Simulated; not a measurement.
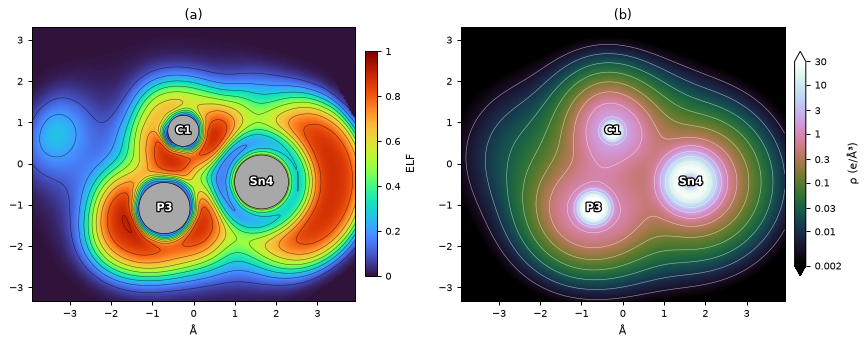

Figure 1: CH₂AlPSn. (a) electron localisation function; (b) electron density on the plane of atoms C1, Sn4 and P3. Grey discs cover the atomic cores in the ELF map.

Geometry: PBE0-D3(BJ)/def2-SVP; core potentials replace the inner electrons of Sn.

All numbers below come from isolated molecule in a Gaussian basis; Kohn-Sham density functional theory, functional PBE0.

```xyz
6

C    -0.4626   -0.4313    3.5153
Al   -1.5513   -1.8792    1.8593
P     0.6743   -1.6873    2.5975
Sn    1.4382    0.6120    2.8635
H    -1.3168    0.0846    3.0216
H    -0.6773   -0.5981    4.5782
```

> What does the map show?

The plane passes through C, P and Sn nuclei.
C–P (1.93 Å): ρ is about 0.89 e/Å³ halfway; the ELF peaks at about 0.85 between the atoms; a shared electron pair.
C–Sn (2.26 Å): the density is about 0.54 e/Å³ at the midpoint; the ELF peaks at about 0.85 in the valence shell of C, 0.7 Å from its nucleus, and drops to about 0.15 between the two atoms.
Sn–P (2.44 Å): the density is about 0.5 e/Å³ at the midpoint; the ELF peaks at about 0.70 in the valence shell of P, 0.9 Å from its nucleus, and drops to about 0.20 between the two atoms.

The run behind this (6 atoms in its input) took 12 s of wall time on one thread of Arm Neoverse V2. The command was `dft run input.yaml --threads 1 --pin off --max-ram 2610MiB --events-out events.jsonl --progress --plain --runs-dir runs`. The host was shared with other jobs. The program was a development build.
